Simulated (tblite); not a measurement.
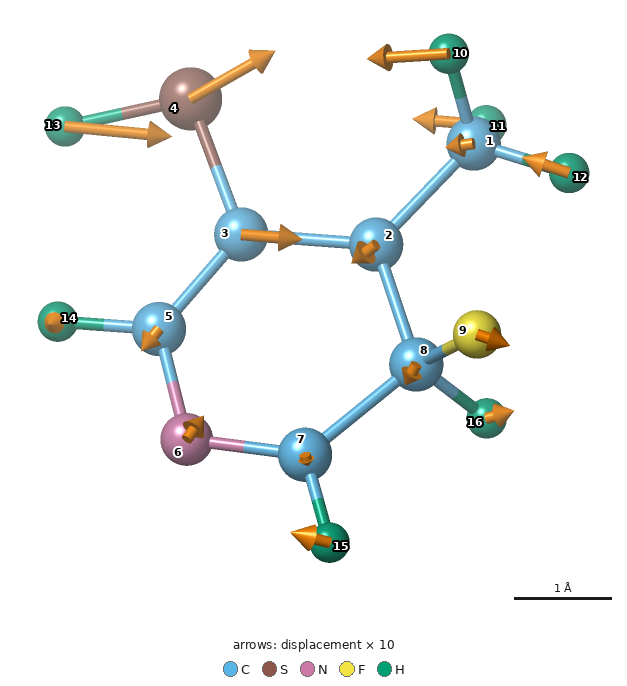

This is a relaxation of C6H7FNS (multiplicity 2). The starting structure is drawn; orange arrows show the displacements, 10 times their true length. The two geometries are superimposed by the best rigid fit.

The picture is a ball-and-stick view, seen at a tilt.

Computed with tblite 0.8.0, GFN2-xTB geometry optimisation, gas phase. 

> What happened in the run?

After 28 geometry steps the energy has fallen by 7.53 kcal/mol. H13 moves most after the best rigid fit: 0.11 Å. By element the largest moves are H 0.11 Å, S 0.10 Å, C 0.06 Å, F 0.04 Å, N 0.03 Å. Near-neighbour distances that change, for instance: C2–C3 1.464 → 1.373 Å, C3–C5 1.339 → 1.406 Å, C5–N6 1.377 → 1.335 Å, C8–F9 1.368 → 1.404 Å. Among the angles between lasting bonds that change: C3–C5–N6 126.7° → 122.6°, C5–N6–C7 116.7° → 120.4°, F9–C8–H16 106.7° → 103.1°.

The GFN2-xTB geometry optimisation behind this (16 atoms in its input) took 0.2 s on one thread of Arm Neoverse V1, with a peak memory of 0.18 GiB. The host was shared with other jobs.
